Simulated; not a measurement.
# Two runs on SrTaBr$_{5}$

System: SrTaBr$_{5}$ (P4/mmm, 7 atoms in the cell).
Method of run A: DFT PBE, scalar-relativistic, plane waves, PAW, no spin polarisation.

The structure was made by swapping elements on the sites of another compound; it need not be a known phase. Text and figures count atoms from 1; the logs count them from 0 in places.

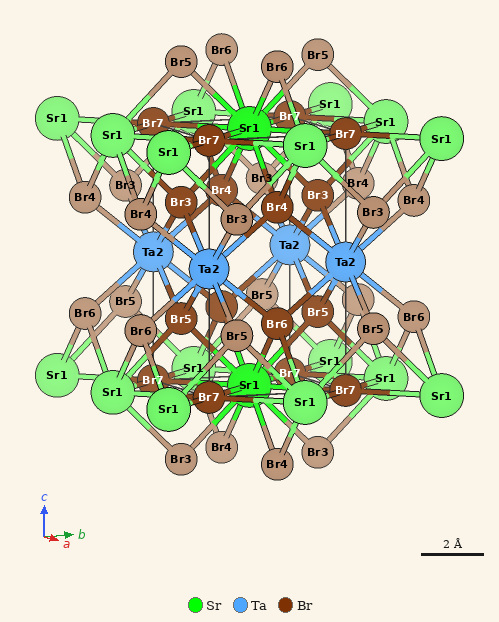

Fig. 1: The structure as given in the input (ball-and-stick view of the cell of the calculation, seen slightly off an axis; neighbours outside the cell are drawn fainter; atoms are numbered from 1 in the order of the input). An atom can appear more than once, as a periodic image.

**Input, run A**
```yaml
crystal:
  lattice:
    - [4.7931902387, 0.0, 0.0]
    - [0.0, 4.7931902387, 0.0]
    - [0.0, 0.0, 8.4185274696]
  atoms:
    - { symbol: Sr, position: [0.5, 0.5, 0.0] }
    - { symbol: Ta, position: [0.0, 0.0, 0.5] }
    - { symbol: Br, position: [0.5, 0.0, 0.7262] }
    - { symbol: Br, position: [0.0, 0.5, 0.7262] }
    - { symbol: Br, position: [0.5, 0.0, 0.2738] }
    - { symbol: Br, position: [0.0, 0.5, 0.2738] }
    - { symbol: Br, position: [0.0, 0.0, 0.0] }
basis:
  ecutwfc: 420
kpoints:
  mp_grid: { grid: [4, 4, 2] }
hamiltonian:
  xc: pbe
scf:
  occupations: { method: gaussian, width: 0.1 }
  lower_state_search: "off"
output:
  forces: true
  stress: true
  eigenvalues: true
```

Launched with:
```bash
dft run input.yaml --threads 1 --pin off --max-ram 2560MiB --backend cpu --events-out ev --progress --plain --runs-dir out
```

Hardware: 1 thread of Intel Xeon (Sapphire Rapids), 16 GiB of memory available, shared host.

**Output, shortened to warnings, some set-up lines, iterations and results (run A)**
```
Basis set: ecut = 420 eV, 3729 PW (Γ), exchange–correlation on 72×72×120 points (8 copies of the dense FFT grid, shifted against one another)
Symmetry: 16 space group operations
k-points: 12 of 32
Initial density: superposition of atomic densities (neutral atoms: chi_scale 0, normalization atom), corrected by the library's trained network
[...]
SCF iter   1: F=—  HF=-27397.171370 eV  |F-HF|=—  |Δ(HF+E_count)|=         —  Δρ=4.43e-3  dr2=3.71e-2  ethr=1.77e-3  ⟨swp⟩=11.8  Hψ=2518  notcnv=0
SCF iter   2: F=—  HF=-27397.177399 eV  |F-HF|=—  |Δ(HF+E_count)|=   6.03e-3  Δρ=2.47e-3  dr2=1.20e-2  ethr=6.40e-5  ⟨swp⟩=2.2  Hψ=771  notcnv=0  defer=4
SCF iter   3: F=—  HF=-27397.178796 eV  |F-HF|=—  |Δ(HF+E_count)|=   1.40e-3  Δρ=4.50e-3  dr2=2.90e-2  ethr=2.07e-5  ⟨swp⟩=2.0  Hψ=756  notcnv=0  defer=4  recentre
SCF iter   4: F=—  HF=-27397.176005 eV  |F-HF|=—  |Δ(HF+E_count)|=   2.79e-3  Δρ=1.09e-3  dr2=4.64e-3  ethr=2.07e-5  ⟨swp⟩=1.8  Hψ=417  notcnv=0  defer=4
SCF iter   5: F=—  HF=-27397.175634 eV  |F-HF|=—  |Δ(HF+E_count)|=   3.71e-4  Δρ=6.78e-4  dr2=1.66e-3  ethr=8.00e-6  ⟨swp⟩=1.3  Hψ=412  notcnv=0  defer=4
SCF iter   6: F=—  HF=-27397.175471 eV  |F-HF|=—  |Δ(HF+E_count)|=   1.63e-4  Δρ=2.79e-4  dr2=2.73e-4  ethr=2.86e-6  ⟨swp⟩=2.0  Hψ=426  notcnv=0  defer=4
SCF iter   7: F=—  HF=-27397.175489 eV  |F-HF|=—  |Δ(HF+E_count)|=   1.72e-5  Δρ=7.17e-5  dr2=1.77e-5  ethr=4.71e-7  ⟨swp⟩=2.2  Hψ=608  notcnv=0  defer=4
SCF iter   8: F=—  HF=-27397.175531 eV  |F-HF|=—  |Δ(HF+E_count)|=   4.23e-5  Δρ=2.74e-5  dr2=1.27e-6  ethr=3.04e-8  ⟨swp⟩=2.0  Hψ=637  notcnv=0  defer=4
SCF iter   9: F=-27397.175531 eV  HF=-27397.175531 eV  |F-HF|=3.60e-8  |Δ(HF+E_count)|=   1.55e-7  Δρ=5.04e-6  dr2=5.21e-8  ethr=1.72e-10  ⟨swp⟩=10.1  Hψ=2400  notcnv=0
SCF 1 converged in 9 iterations: F = -27397.175531 eV  dr2 = 5.21e-8
SCF converged after 9 iterations
Free energy (F): -27397.175531 eV
Harris-Foulkes:  -27397.175531 eV  (|F-HF|=3.60e-8)
Internal energy: -27397.103253 eV  (E = F + TS)
E sigma→0 (E₀):  -27397.139392 eV
Entropy (-TS):   -0.072278 eV (-10.325 meV/atom)
Fermi energy:    7.219296 eV
--- Per-component energies (eV) ---
  E_band       = -380.329826
  E_kinetic    = 1269.824364
  E_local      = -2572.376721  (includes V_loc(G=0)·N_el)
  E_nonlocal   = 565.441392
  E_hartree    = 722.143134
  E_xc         = -1708.994436
  E_vxc        = -877.291442  (∫ρ·V_xc dr)
  E_paw        = -22323.588537  (= ΣΔE_a)
  E_vpaw       = -210.215610  (= ΣTr[D̂ρ^β])
  E_aug_tail   = 0.000130  (compensation charges beyond the density's cutoff)
  E_ewald      = -3349.552579
  E_smearing   = -0.072278  (= −TS)
  E_closure    = 0.000000  (closes the sum)
  Σ components = -27397.175531   (vs F -27397.175531, Δ=0.00e0)
--- Forces (eV/Å), atoms counted from 1 ---
  atom   1  Sr    -0.00000000     0.00000000     0.00000000
  atom   2  Ta     0.00000000    -0.00000000     0.00000000
  atom   3  Br     0.00000000     0.00000000    -1.90202104
  atom   4  Br     0.00000000     0.00000000    -1.90202104
  atom   5  Br    -0.00000000     0.00000000     1.90202104
  atom   6  Br    -0.00000000     0.00000000     1.90202104
  atom   7  Br    -0.00000000     0.00000000     0.00000000
  max |Σ_I F_I| component: 2.22e-16 eV/Å
--- Stress (GPa, compression-positive) ---
       -1.414059       0.000000       0.000000
        0.000000      -1.414059      -0.000000
        0.000000      -0.000000      -6.231606
  P = ⅓ Tr σ = -3.0199 GPa (-30.199 kbar)
```

The input of run B differs as follows (lines with − go, lines with + come):
```diff
-    - { symbol: Ta, position: [0.0, 0.0, 0.5] }
+    - { symbol: Ta, position: [0.0, 0.0, 0.5], spin: 1.0 }
+  populations: true
+magnetization:
+  spin_polarized: true
```

Predict how the results change.

With the same functional and potentials, run B lies 103.5 meV per atom lower. A gap of 0.90 eV opens on the mesh, where run A has none. The pressure goes from −3.02 to −2.35 GPa. The largest force goes from 1.902 to 1.816 eV/Å. With spin allowed, the absolute moment of the cell comes to 2.42 μB. Exchange favours parallel spins in the open shell, so the polarised state lies below the unpolarised one. The SCF takes 13 iterations against 9. On the same kind of shared host run B took about 2.5 times as long. The two runs start from different initial densities, which also moves the count.

**Output, shortened to warnings, some set-up lines, iterations and results (run B)**
```
Basis set: ecut = 420 eV, 3729 PW (Γ), exchange–correlation on 72×72×120 points (8 copies of the dense FFT grid, shifted against one another)
Symmetry: 16 space group operations
k-points: 12 of 32
Initial density: superposition of atomic densities (chi_scale 0.1, normalization cell, long waves kept (reshape's long-wave potential 0.01 eV rms))
[...]
SCF iter   1: F=—  HF=-27399.681859 eV  |F-HF|=—  |Δ(HF+E_count)|=         —  Δρ=3.32e-2 (↑3.32e-2 ↓2.40e-2)  dr2=1.20e1  dr2_m=3.26e-1  M=1.848 μB ∫|m|=2.037 μB  β_m=1.00  …
SCF iter   2: F=—  HF=-27398.689374 eV  |F-HF|=—  |Δ(HF+E_count)|=   9.92e-1  Δρ=1.59e-2 (↑1.59e-2 ↓1.19e-2)  dr2=2.52e0  dr2_m=3.97e-2  M=2.000 μB ∫|m|=2.336 μB  β_m=1.00  …
SCF iter   3: F=—  HF=-27398.163631 eV  |F-HF|=—  |Δ(HF+E_count)|=   5.26e-1  Δρ=7.71e-3 (↑7.71e-3 ↓6.67e-3)  dr2=7.32e-1  dr2_m=3.28e-3  M=2.000 μB ∫|m|=2.405 μB  β_m=1.00  …
SCF iter   4: F=—  HF=-27397.908990 eV  |F-HF|=—  |Δ(HF+E_count)|=   2.55e-1  Δρ=3.25e-3 (↑3.25e-3 ↓2.97e-3)  dr2=9.59e-2  dr2_m=4.38e-4  M=2.000 μB ∫|m|=2.396 μB  β_m=0.30  …
SCF iter   5: F=—  HF=-27397.898319 eV  |F-HF|=—  |Δ(HF+E_count)|=   1.07e-2  Δρ=1.46e-3 (↑1.46e-3 ↓1.45e-3)  dr2=1.78e-2  dr2_m=1.55e-4  M=2.000 μB ∫|m|=2.421 μB  β_m=1.00  …
SCF iter   6: F=—  HF=-27397.899310 eV  |F-HF|=—  |Δ(HF+E_count)|=   9.90e-4  Δρ=8.38e-4 (↑8.38e-4 ↓6.84e-4)  dr2=9.57e-3  dr2_m=2.38e-5  M=2.000 μB ∫|m|=2.433 μB  β_m=1.00  …
SCF iter   7: F=—  HF=-27397.899160 eV  |F-HF|=—  |Δ(HF+E_count)|=   1.49e-4  Δρ=3.18e-4 (↑3.18e-4 ↓2.10e-4)  dr2=9.44e-4  dr2_m=2.37e-5  M=2.000 μB ∫|m|=2.424 μB  β_m=0.30  …
SCF iter   8: F=—  HF=-27397.899827 eV  |F-HF|=—  |Δ(HF+E_count)|=   6.66e-4  Δρ=2.90e-4 (↑2.90e-4 ↓1.66e-4)  dr2=8.79e-4  dr2_m=1.53e-5  M=2.000 μB ∫|m|=2.423 μB  β_m=0.30  …
SCF iter   9: F=—  HF=-27397.899849 eV  |F-HF|=—  |Δ(HF+E_count)|=   2.19e-5  Δρ=1.39e-4 (↑1.39e-4 ↓9.04e-5)  dr2=1.49e-4  dr2_m=4.06e-6  M=2.000 μB ∫|m|=2.425 μB  β_m=0.46  …
SCF iter  10: F=—  HF=-27397.899995 eV  |F-HF|=—  |Δ(HF+E_count)|=   1.47e-4  Δρ=4.30e-5 (↑4.30e-5 ↓3.63e-5)  dr2=1.88e-5  dr2_m=2.88e-7  M=2.000 μB ∫|m|=2.426 μB  β_m=0.68  …
SCF iter  11: F=—  HF=-27397.900078 eV  |F-HF|=—  |Δ(HF+E_count)|=   8.29e-5  Δρ=1.22e-5 (↑1.22e-5 ↓1.19e-5)  dr2=3.49e-6  dr2_m=9.26e-9  M=2.000 μB ∫|m|=2.427 μB  β_m=0.84  …
SCF iter  12: F=—  HF=-27397.900086 eV  |F-HF|=—  |Δ(HF+E_count)|=   8.02e-6  Δρ=4.77e-6 (↑4.77e-6 ↓3.75e-6)  dr2=3.26e-7  dr2_m=3.24e-9  M=2.000 μB ∫|m|=2.427 μB  β_m=0.91  …
SCF iter  13: F=-27397.900086 eV  HF=-27397.900086 eV  |F-HF|=6.69e-10  |Δ(HF+E_count)|=   2.38e-7  Δρ=1.08e-6 (↑1.08e-6 ↓9.31e-7)  dr2=1.32e-8  dr2_m=3.10e-10  M=2.000 μB …
SCF 1 converged in 13 iterations: F = -27397.900086 eV  dr2 = 1.32e-8
SCF converged after 13 iterations
Magnetization: 2.0000 μB (30.0000 up, 28.0000 down)
Absolute magnetization: 2.4243 μB (∫|ρ↑−ρ↓|, with the PAW one-centre terms)
Spin contamination: 0.0302 ħ² per cell (⟨S²⟩ above its minimum at these occupations)
Per-site moments (μB) at R_I (Å): [(0.008906040231251487, 1.3716267040768284), (1.605089942661625, 1.2626756308379603), (-0.0364605361549809, 1.2626756308379603), (-0.03646053615498087, 1.2626756308379603), (-0.03646053615498065, 1.2626756308379605), (-0.036460536154980634, 1.2626756308379605), …
Free energy (F): -27397.900086 eV
Harris-Foulkes:  -27397.900086 eV  (|F-HF|=6.69e-10)
Internal energy: -27397.900086 eV  (E = F + TS)
E sigma→0 (E₀):  -27397.900086 eV
Fermi energy:    7.128564 eV
--- Per-component energies (eV) ---
  E_band       = -379.698937
  E_kinetic    = 1271.808016
  E_local      = -2575.752794  (includes V_loc(G=0)·N_el)
  E_nonlocal   = 565.806754
  E_hartree    = 724.115601
  E_xc         = -1710.528690
  E_vxc        = -879.281778  (∫ρ·V_xc dr)
  E_paw        = -22323.796525  (= ΣΔE_a)
  E_vpaw       = -210.509286  (= ΣTr[D̂ρ^β])
  E_aug_tail   = 0.000131  (compensation charges beyond the density's cutoff)
  E_ewald      = -3349.552579
  E_smearing   = -0.000000  (= −TS)
  E_closure    = -0.000000  (closes the sum)
  Σ components = -27397.900086   (vs F -27397.900086, Δ=0.00e0)
--- Forces (eV/Å), atoms counted from 1 ---
  atom   1  Sr    -0.00000000    -0.00000000    -0.00000000
  atom   2  Ta     0.00000000     0.00000000     0.00000000
  atom   3  Br    -0.00000000     0.00000000    -1.81639583
  atom   4  Br    -0.00000000     0.00000000    -1.81639583
  atom   5  Br     0.00000000     0.00000000     1.81639583
  atom   6  Br     0.00000000     0.00000000     1.81639583
  atom   7  Br    -0.00000000    -0.00000000     0.00000000
  max |Σ_I F_I| component: 4.44e-16 eV/Å
--- Stress (GPa, compression-positive) ---
       -0.669482       0.000000      -0.000000
        0.000000      -0.669482       0.000000
       -0.000000       0.000000      -5.710270
  P = ⅓ Tr σ = -2.3497 GPa (-23.497 kbar)
--- Löwdin populations: 7 sites ---
  site symbol       q [e]    m [muB]
     0     Sr      8.4237     0.0096
     1     Ta     12.1469     2.1622
     2     Br      7.3446    -0.0473
     3     Br      7.3446    -0.0473
     4     Br      7.3446    -0.0473
     5     Br      7.3446    -0.0473
     6     Br      7.6216    -0.0262
  spilling = 0.007403 (of n_electrons = 58.000000)
```

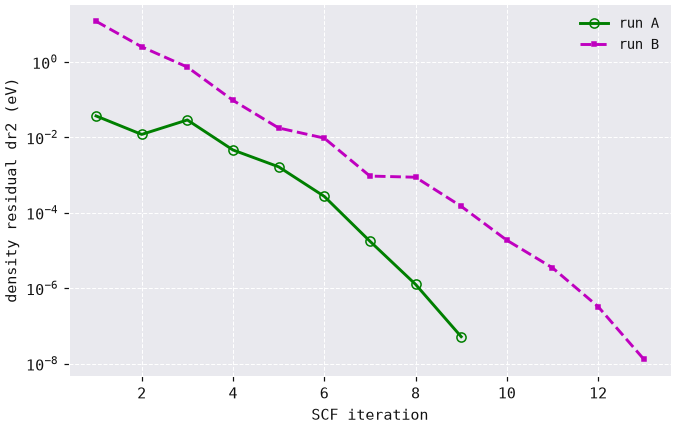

Fig. 2: Convergence of the two runs: density residual dr2 against the SCF iteration. Run A takes 9 iterations in all, and run B takes 13.

**The two runs side by side**

| quantity | run A | run B |
| --- | --- | --- |
| outcome | converged | converged |
| free energy per atom (eV) | −3913.8822 | −3913.9857 |
| energy per atom, smearing taken to zero (eV) | −3913.8771 | −3913.9857 |
| gap on the mesh (eV) | 0.00 | 0.90 |
| pressure (GPa) | −3.02 | −2.35 |
| largest force (eV/Å) | 1.902 | 1.816 |
| SCF iterations | 9 | 13 |
| irreducible k-points | 12 | 12 |
| plane waves at Γ | 3729 | 3729 |
| net moment of the cell (μB) | – | 2.00 |
| absolute moment of the cell (μB) | – | 2.42 |
| wall time (shared host) | 8 s | 20 s |

For both runs: Spin–orbit coupling is left out, which matters for Ta.
